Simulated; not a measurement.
## Pt(111) / 4.5 Å / 7 layers Ag(111) / 5.5 Å / Pt(111) under bias

How does Pt(111) / 4.5 Å / 7 layers Ag(111) / 5.5 Å / Pt(111) conduct as the bias rises, and where does the voltage fall?

Calculated with an electronic-structure code; plane-wave DFT, PBE, PAW files; density and current solved under bias between two reservoirs (Landauer), atoms on ideal sites.

## 1. The starting structure

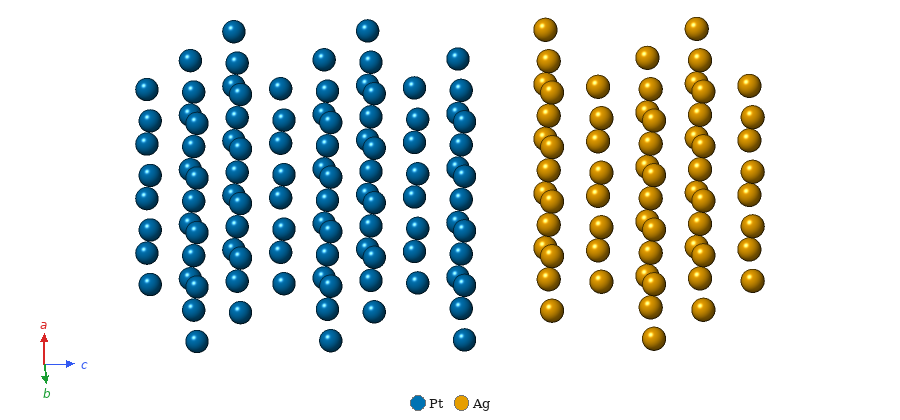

The cell as given, in part (platinum blue, silver orange). Drawn is a stretch of 31 Å of the 71 Å that the atoms span along c, seen along the normal of the ac plane, with neighbouring cells across it.

The cell holds 29 atoms: 22 Pt and 7 Ag. Cell: a = 2.773 Å, b = 2.773 Å, c = 84.652 Å, α = 90.0°, β = 90.0°, γ = 120.0°. It derives from Pt and Ag. Regions: left lead, 11 atoms (11 Pt); right lead, 11 atoms (11 Pt); film, 7 atoms (7 Ag). Vacuum lies along c.

## 2. With a voltage probe of 25 meV

The density is solved on a 8×8 mesh with one point along the slab's normal, since vacuum closes the cell; the transmission takes a finer 16×16 mesh, because tunnelling weighs small parts of the zone. The current is taken at 300 K, and the energy step of 0.036 eV resolves that Fermi function; the density is filled with the wider smearing of 0.1 eV, which the coarser mesh needs. The outer part of each lead acts as a reservoir. The middle film gets a voltage probe: a level width of 0.025 eV and a Fermi level of its own, at which no net current enters it.

The input, input.yaml:

```yaml
crystal:
  lattice:
    - [2.7731313745, 0.0, 0.0]
    - [-1.3865656872, 2.4016022183, 0.0]
    - [0.0, 0.0, 84.6516743924]
  atoms:
    - { symbol: Pt, position: [0.0, 0.0, 0.0826918079] }
    - { symbol: Pt, position: [0.3333333333, 0.6666666667, 0.1094396815] }
    - { symbol: Pt, position: [0.6666666667, 0.3333333333, 0.1361875551] }
    - { symbol: Pt, position: [0.0, 0.0, 0.1629354287] }
    - { symbol: Pt, position: [0.3333333333, 0.6666666667, 0.1896833023] }
    - { symbol: Pt, position: [0.6666666667, 0.3333333333, 0.2164311759] }
    - { symbol: Pt, position: [0.0, 0.0, 0.2431790495] }
    - { symbol: Pt, position: [0.3333333333, 0.6666666667, 0.2699269231] }
    - { symbol: Pt, position: [0.6666666667, 0.3333333333, 0.2966747966] }
    - { symbol: Pt, position: [0.0, 0.0, 0.3234226702] }
    - { symbol: Pt, position: [0.3333333333, 0.6666666667, 0.3501705438] }
    - { symbol: Ag, position: [0.6666666667, 0.3333333333, 0.4033295632] }
    - { symbol: Ag, position: [0.0, 0.0, 0.4335841896] }
    - { symbol: Ag, position: [0.3333333333, 0.6666666667, 0.4638388159] }
    - { symbol: Ag, position: [0.6666666667, 0.3333333333, 0.4940934423] }
    - { symbol: Ag, position: [0.0, 0.0, 0.5243480687] }
    - { symbol: Ag, position: [0.3333333333, 0.6666666667, 0.554602695] }
    - { symbol: Ag, position: [0.6666666667, 0.3333333333, 0.5848573214] }
    - { symbol: Pt, position: [0.0, 0.0, 0.6498294562] }
    - { symbol: Pt, position: [0.3333333333, 0.6666666667, 0.6765773298] }
    - { symbol: Pt, position: [0.6666666667, 0.3333333333, 0.7033252034] }
    - { symbol: Pt, position: [0.0, 0.0, 0.7300730769] }
    - { symbol: Pt, position: [0.3333333333, 0.6666666667, 0.7568209505] }
    - { symbol: Pt, position: [0.6666666667, 0.3333333333, 0.7835688241] }
    - { symbol: Pt, position: [0.0, 0.0, 0.8103166977] }
    - { symbol: Pt, position: [0.3333333333, 0.6666666667, 0.8370645713] }
    - { symbol: Pt, position: [0.6666666667, 0.3333333333, 0.8638124449] }
    - { symbol: Pt, position: [0.0, 0.0, 0.8905603185] }
    - { symbol: Pt, position: [0.3333333333, 0.6666666667, 0.9173081921] }
kpoints:
  mp_grid: { grid: [8, 8, 1] }
hamiltonian:
  xc: pbe
scf:
  occupations: { method: fermi_dirac, width: 0.1 }
  max_iter: 80
output:
  current_voltage:
    leads: [[4, 5], [22, 23]]
    bias: [0.5]
    kmesh: [16, 16]
    de: 0.036
    electrode_ends: [10, 18]
    voltage_probe: { sites: [11, 17], broadening: 0.025 }
  write_potential: true
  write_density: true
  volumetric_format: npy
```

On the command line:

```bash
$ dft run input.yaml --threads 4 --pin off --max-ram 15360MiB --backend cpu --events-out ev --progress --plain --runs-dir out
```

Numbers of over 12 decimals in the logs are rounded to 6 here.

The log of the run:

```text
Engine: dft, x86_64-unknown-linux-gnu
Pseudopotentials: kind: paw
Pseudopotential: Pt, paw, valence charge 18, recommended cutoff 420 eV (normal), Pt.paw
Pseudopotential: Ag, paw, valence charge 19, recommended cutoff 420 eV (normal), Ag.paw
Functional definition: PBE
  parameter kappa = 0.804
  parameter beta = 0.066725
  exchange = pbe_x(kappa = kappa, mu = beta*pi^2/3)
  correlation = pbe_c(beta = beta)
Crystal: 29 atoms, lattice volume = 563.777 Å³
Basis set: ecut = 420 eV, 11095 PW (Γ)
Bands: 318, of which v1, the nominal top of the filled ones, is band 265 counted from 1 (264 counted from 0)
Symmetry: 6 space group operations
Space group: P3m1 (ITA 156), of the structure as read, at distance tolerance 8.3e-5 Å
k-points: 10 of 64 (time reversal used)
Non-local potential: Pt, projectors of the file, l = 0: 3, l = 1: 2, l = 2: 2, l = 3: 1
Non-local potential: Ag, projectors of the file, l = 0: 3, l = 1: 2, l = 2: 2, l = 3: 1
PAW form: soft (Blöchl's): semilocal exchange-correlation on the pseudo side does not see the compensation charge
PAW one-centre angular grid: Pt, 590 points (default); XC on 64 Gauss nodes
PAW one-centre angular grid: Ag, 590 points (default); XC on 64 Gauss nodes
Initial density: superposition of atomic densities (neutral atoms: chi_scale 0, normalization atom), corrected by the library's trained network
Initial wavefunctions: pseudopotential atomic-orbital guess
Functional: x = pbe(κ = 0.804, μ = 0.219515), c = pbe(β = 0.066725)
SCF iter   1: F=—  HF=-328637.587048 eV  |F-HF|=—  |Δ(HF+E_count)|=         —  Δρ=2.71e-2  dr2=1.37e3  ethr=1.77e-3  ⟨swp⟩=6.4  Hψ=11896  notcnv=0  defer=116
preconditioner: auto → LDOS  [metal: Δε(μ)=0.009 eV  Ē_g=8.921 eV  σ=0.100 eV  W_gap=0.02  n_scr=174 (ndim 8)  ℏωp=27.0 eV  f_vac=0.179  D(μ)=38.47/eV (n_scr^D=472)  β→1.0]
SCF iter   2: F=—  HF=-328636.901592 eV  |F-HF|=—  |Δ(HF+E_count)|=   6.85e-1  Δρ=1.14e-2  dr2=9.31e1  ethr=1.77e-3  ⟨swp⟩=1.9  Hψ=3703  notcnv=0  defer=195
SCF iter   3: F=—  HF=-328636.815847 eV  |F-HF|=—  |Δ(HF+E_count)|=   8.57e-2  Δρ=1.69e-3  dr2=1.22e0  ethr=1.77e-3  ⟨swp⟩=1.6  Hψ=2922  notcnv=0  defer=195
SCF iter   4: F=—  HF=-328636.812762 eV  |F-HF|=—  |Δ(HF+E_count)|=   3.08e-3  Δρ=5.51e-4  dr2=2.34e-2  ethr=2.32e-4  ⟨swp⟩=1.3  Hψ=3504  notcnv=0  defer=215
SCF iter   5: F=—  HF=-328636.811984 eV  |F-HF|=—  |Δ(HF+E_count)|=   7.78e-4  Δρ=2.17e-4  dr2=3.72e-3  ethr=4.43e-6  ⟨swp⟩=1.7  Hψ=3670  notcnv=0  defer=206
SCF iter   6: F=—  HF=-328636.812009 eV  |F-HF|=—  |Δ(HF+E_count)|=   2.54e-5  Δρ=8.57e-5  dr2=3.44e-4  ethr=7.03e-7  ⟨swp⟩=1.9  Hψ=3404  notcnv=0  defer=206
SCF iter   7: F=—  HF=-328636.812042 eV  |F-HF|=—  |Δ(HF+E_count)|=   3.24e-5  Δρ=3.43e-5  dr2=6.61e-5  ethr=6.50e-8  ⟨swp⟩=1.9  Hψ=3777  notcnv=0  defer=206
SCF iter   8: F=—  HF=-328636.813624 eV  |F-HF|=—  |Δ(HF+E_count)|=   1.58e-3  Δρ=1.62e-5  dr2=6.71e-6  ethr=1.25e-8  ⟨swp⟩=1.7  Hψ=3246  notcnv=0  defer=201
SCF iter   9: F=—  HF=-328636.813623 eV  |F-HF|=—  |Δ(HF+E_count)|=   1.44e-7  Δρ=6.29e-6  dr2=1.59e-6  ethr=1.27e-9  ⟨swp⟩=1.9  Hψ=3973  notcnv=0  defer=201
SCF iter  10: F=—  HF=-328636.813623 eV  |F-HF|=—  |Δ(HF+E_count)|=   1.62e-8  Δρ=2.83e-6  dr2=3.53e-7  ethr=3.01e-10  ⟨swp⟩=1.3  Hψ=3026  notcnv=0  defer=201
SCF iter  11: F=-328636.813623 eV  HF=-328636.813623 eV  |F-HF|=3.19e-8  |Δ(HF+E_count)|=   2.27e-9  Δρ=9.34e-7  dr2=3.23e-8  ethr=1.89e-11  ⟨swp⟩=13.0  Hψ=12937  notcnv=0
SCF 1 converged in 11 iterations: F = -328636.813623 eV  dr2 = 3.23e-8
  greatest PAW one-centre occupation: 1.000 electrons in one spin orbital (limit 2), on the Ag atom at site 14 (counted from 0), in its partial waves of l = 0
bias +0 V, iteration  1: dr2 1.51e-1 eV, mean Fermi level 16.3486 eV
bias +0 V, iteration  2: dr2 4.34e-3 eV, mean Fermi level 16.3464 eV
bias +0 V, iteration  3: dr2 2.49e-3 eV, mean Fermi level 16.3491 eV
bias +0 V, iteration  4: dr2 2.66e-4 eV, mean Fermi level 16.3486 eV
bias +0 V, iteration  5: dr2 6.91e-5 eV, mean Fermi level 16.3492 eV
bias +0 V, iteration  6: dr2 1.12e-5 eV, mean Fermi level 16.3489 eV
bias +0 V, iteration  7: dr2 2.50e-6 eV, mean Fermi level 16.3491 eV
bias +0 V, iteration  8: dr2 3.35e-7 eV, mean Fermi level 16.3489 eV
bias +0 V, iteration  9: dr2 6.68e-8 eV, mean Fermi level 16.3490 eV
transmission: 189 of 1890 steps passed
transmission: 378 of 1890 steps passed
[...]
transmission: 1890 of 1890 steps passed
bias +0.5 V, iteration  1: dr2 3.72e3 eV, mean Fermi level 16.3559 eV
bias +0.5 V, iteration  2: dr2 8.13e2 eV, mean Fermi level 16.3181 eV
bias +0.5 V, iteration  3: dr2 5.01e-1 eV, mean Fermi level 16.3040 eV
bias +0.5 V, iteration  4: dr2 8.20e-1 eV, mean Fermi level 16.3035 eV
bias +0.5 V, iteration  5: dr2 1.57e-2 eV, mean Fermi level 16.3039 eV
bias +0.5 V, iteration  6: dr2 2.60e-3 eV, mean Fermi level 16.3035 eV
bias +0.5 V, iteration  7: dr2 5.49e-5 eV, mean Fermi level 16.3036 eV
bias +0.5 V, iteration  8: dr2 5.04e-5 eV, mean Fermi level 16.3036 eV
bias +0.5 V, iteration  9: dr2 7.28e-6 eV, mean Fermi level 16.3036 eV
bias +0.5 V, iteration 10: dr2 5.47e-7 eV, mean Fermi level 16.3036 eV
bias +0.5 V, iteration 11: dr2 8.95e-8 eV, mean Fermi level 16.3036 eV
transmission: 192 of 1920 steps passed
transmission: 384 of 1920 steps passed
[...]
transmission: 1920 of 1920 steps passed
bias +0.5 V, iteration  1: dr2 7.52e-3 eV, mean Fermi level 16.3040 eV
bias +0.5 V, iteration  2: dr2 5.03e-4 eV, mean Fermi level 16.3041 eV
bias +0.5 V, iteration  3: dr2 1.22e-5 eV, mean Fermi level 16.3043 eV
bias +0.5 V, iteration  4: dr2 6.66e-7 eV, mean Fermi level 16.3043 eV
bias +0.5 V, iteration  5: dr2 3.60e-8 eV, mean Fermi level 16.3043 eV
transmission: 192 of 1920 steps passed
transmission: 384 of 1920 steps passed
[...]
transmission: 1920 of 1920 steps passed
bias +0.5 V, iteration  1: dr2 1.87e-3 eV, mean Fermi level 16.3041 eV
bias +0.5 V, iteration  2: dr2 1.48e-4 eV, mean Fermi level 16.3041 eV
bias +0.5 V, iteration  3: dr2 1.84e-6 eV, mean Fermi level 16.3039 eV
bias +0.5 V, iteration  4: dr2 2.00e-7 eV, mean Fermi level 16.3040 eV
bias +0.5 V, iteration  5: dr2 1.99e-8 eV, mean Fermi level 16.3040 eV
transmission: 192 of 1920 steps passed
transmission: 384 of 1920 steps passed
[...]
transmission: 1920 of 1920 steps passed
WARN: The output density's exchange-correlation potential varies sharply where the density is thin. Do not read a vacuum level from v_tot or v_xc, or from such a field of the output density. On a cell that repeats whose density bears no net charge and no dipole along the vacuum's axis use v_es (v_loc + v_h of the components); under efield.dipole_correction with no amplitude use v_es + v_field, which holds any externa [...]
SCF converged after 11 iterations
Free energy (F): -328636.813623 eV
Harris-Foulkes:  -328636.813623 eV  (|F-HF|=3.19e-8)
Internal energy: -328635.409196 eV  (E = F + TS)
E sigma→0 (E₀):  -328636.111410 eV
Entropy (-TS):   -1.404427 eV (-48.429 meV/atom)
Fermi energy:    16.344822 eV
--- Per-component energies (eV) ---
  E_band       = -7354.553140
  E_kinetic    = 17728.466973
  E_local      = -750907.823375  (includes V_loc(G=0)·N_el)
  E_nonlocal   = 4956.495110
  E_hartree    = 369203.474406
  E_xc         = -7055.935447
  E_vxc        = -8310.243783  (∫ρ·V_xc dr)
  E_paw        = -235302.677515  (= ΣΔE_a)
  E_vpaw       = -9228.461777  (= ΣTr[D̂ρ^β])
  E_aug_tail   = 0.006537  (compensation charges beyond the density's cutoff)
  E_ewald      = 272742.584115
  E_smearing   = -1.404427  (= −TS)
  E_closure    = 0.000000  (closes the sum)
  Σ components = -328636.813623   (vs F -328636.813623, Δ=0.00e0)
--- Band table (eV; the first three rows and the last of 10) ---
  k-point 0: bands = [... 261 lower, 15.1222, 15.1222, 15.1227, 15.1227, 15.1338, 15.2353, 15.4325, 15.4325, ... 49 higher]
  k-point 1: bands = [... 261 lower, 15.0001, 15.0003, 15.0130, 15.0289, 15.1859, 15.1862, 15.3277, 15.3413, ... 49 higher]
  k-point 2: bands = [... 261 lower, 15.2590, 15.3778, 15.3848, 15.3924, 15.3926, 15.5550, 15.5551, 15.8379, ... 49 higher]
  k-point 9: bands = [... 261 lower, 19.1238, 19.1845, 19.3542, 19.6207, 19.9662, 20.2707, 20.2710, 20.2733, ... 49 higher]
--- Current–voltage curve ---
  leads      : [4, 5] from 7.00 to 29.64 and [22, 23] from 55.01 to 77.65 Å, reservoirs outside 21.41 and 63.24
  electrodes : end at 29.64 and 55.01 Å
  density    : 334 bands, filled at a thermal energy of 1.000e-1 eV; current at 300 K
  bias (V)   current (A)   every other point   every other energy   edges, levels   drop (V)   electrons moved   misfit (meV)   iterations
        +0      0.0000e0            0.0000e0             0.0000e0        0.0000e0     +0.000            0.00e0           26.9   9
      +0.5     7.7134e-7           8.6811e-7            7.7593e-7       1.9319e-9     +0.497           5.59e-3           27.4   21
  At 0 V the conductance is 1.2621e-6 S, 1.8951e13 S/m².
```

Elapsed: 13 min, on 4 threads of Intel Xeon Platinum 8259CL at 2.50GHz (Skylake/Cascade Lake), shared host; peak memory 4.5 GiB; 37 min of CPU time.

The column dr2 measures how far the density is from self-consistency, as an energy; F and HF (Harris–Foulkes) agree once it is small.

This step gave:

```yaml
free_energy: -328636.8136 eV
energy_at_zero_smearing: -328636.1114 eV
fermi_energy: 16.34 eV
conductance_at_0_v: 1.90e13 S/m²
conductance_at_0_v_per_cell: 0.01629 G₀
current_at_0p5_v: 7.71e-7 A
voltage_drop_at_0p5_v: 0.4972 V
cell_area: 6.660 Å²
i_v_at_the_lowest_positive_bias_per_cell: 0.01991 G₀
```

Cell area 6.660 Å². Table of current through one cell, I by bias:

| bias (V) | current through one cell, I (μA) |
| --- | --- |
| 0.000 | 0 |
| 0.500 | 0.771 |

Curves for up to five of the biases; the window between the two Fermi levels is ±V/2. Transmission per spin, zone mean against energy, zero at the mean Fermi level; read off at these points:

| energy (eV) | 0 V | 0.5 V |
| --- | --- | --- |
| -0.540 | - | 0.00458 |
| -0.432 | - | 0.0118 |
| -0.288 | 0.0179 | 0.0136 |
| -0.216 | 0.0195 | 0.0111 |
| -0.180 | 0.0194 | 0.0137 |
| -0.072 | 0.0122 | 0.0157 |
| 0.000 | 0.00908 | 0.0175 |
| 0.072 | 0.00866 | 0.0139 |
| 0.180 | 0.0181 | 0.0116 |
| 0.216 | 0.0189 | 0.00980 |
| 0.288 | 0.0145 | 0.0119 |
| 0.432 | - | 0.0188 |
| 0.540 | - | 0.0140 |

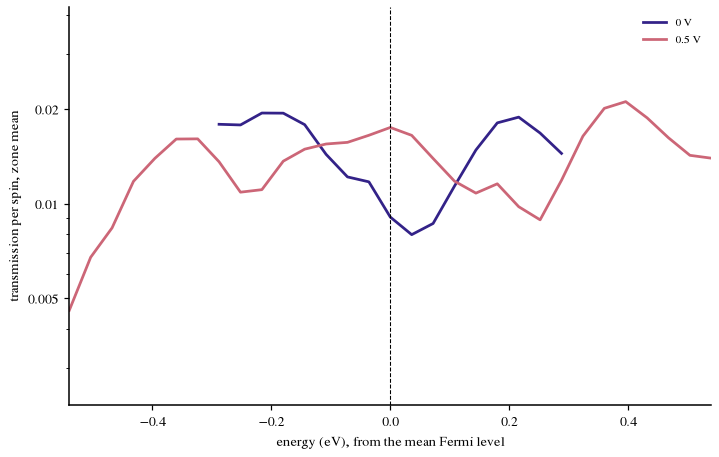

Transmission per spin, zone mean, plotted against energy.

The open channels of the leads at 0 V, zone mean by energy, zero at the Fermi level:

| energy (eV) | channels left | channels right |
| --- | --- | --- |
| -0.288 | 1.91 | 1.91 |
| -0.252 | 1.91 | 1.91 |
| -0.216 | 1.86 | 1.91 |
| -0.180 | 2 | 2 |
| -0.144 | 2.05 | 2.05 |
| -0.108 | 1.98 | 1.98 |
| -0.072 | 2 | 2 |
| -0.036 | 1.98 | 1.98 |
| 0.000 | 1.84 | 1.84 |
| 0.036 | 1.82 | 1.82 |
| 0.072 | 1.62 | 1.62 |
| 0.108 | 1.35 | 1.35 |
| 0.144 | 1.30 | 1.30 |
| 0.180 | 1.23 | 1.23 |
| 0.216 | 1.16 | 1.16 |
| 0.252 | 1.09 | 1.07 |
| 0.288 | 1.07 | 1.07 |

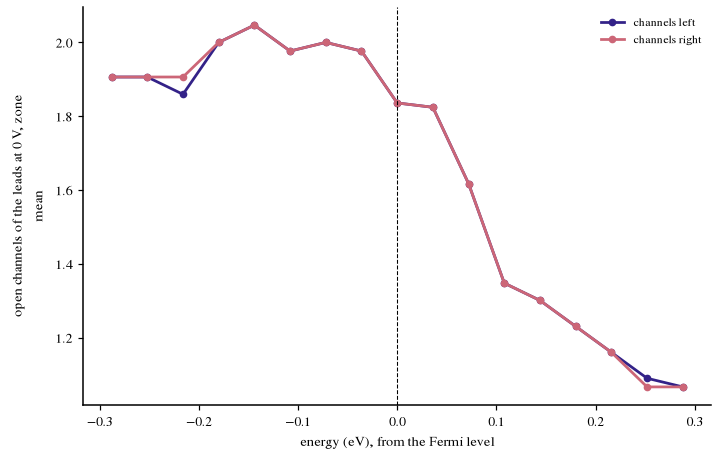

Open channels of the leads at 0 V, zone mean against energy.

The Hartree potential energy less that at 0 V, planar mean, 0.5 V by z:

| z (Å) | Hartree potential energy less that at 0 V, planar mean, 0.5 V (eV) |
| --- | --- |
| 5 | 0.180 |
| 10 | 0.205 |
| 15 | 0.204 |
| 20 | 0.203 |
| 25 | 0.205 |
| 30 | 0.204 |
| 35 | 0.148 |
| 40 | 0.151 |
| 45 | 0.153 |
| 50 | 0.142 |
| 55 | -0.294 |
| 60 | -0.294 |
| 65 | -0.293 |
| 70 | -0.294 |
| 75 | -0.295 |
| 80 | -0.260 |

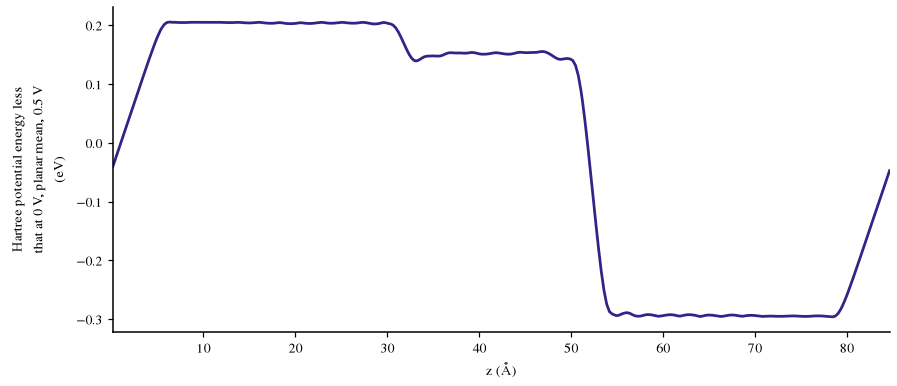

Hartree potential energy less that at 0 V, planar mean, 0.5 V against z.

The biased cycles converged, and the potential of a lead differs from one period to the next by at most 27 meV, within some hundredths of an eV as wanted.

By hand: at 0.5 V the transmission averages 0.0138 per spin between −V/2 and V/2, so I ≈ G0 T V = 7.748×10⁻⁵ S × 0.0138 × 0.5 V = 5.3e-7 A, against 7.7e-7 A from the program's sum. The listed transmission is the coherent part alone; the rest of the current passes by way of the voltage probe.

(Continued in part 2 of 2.)

[Logs are printed without paths, hosts, clocks, repeated set-up lines and the standing remarks that a program may print on its own settings, such as how far it seeks lower states.]

[Hosts, paths, dates, database ids (printed as entryN), source tags and the programs' standing remarks are cut or masked in the printed files.]
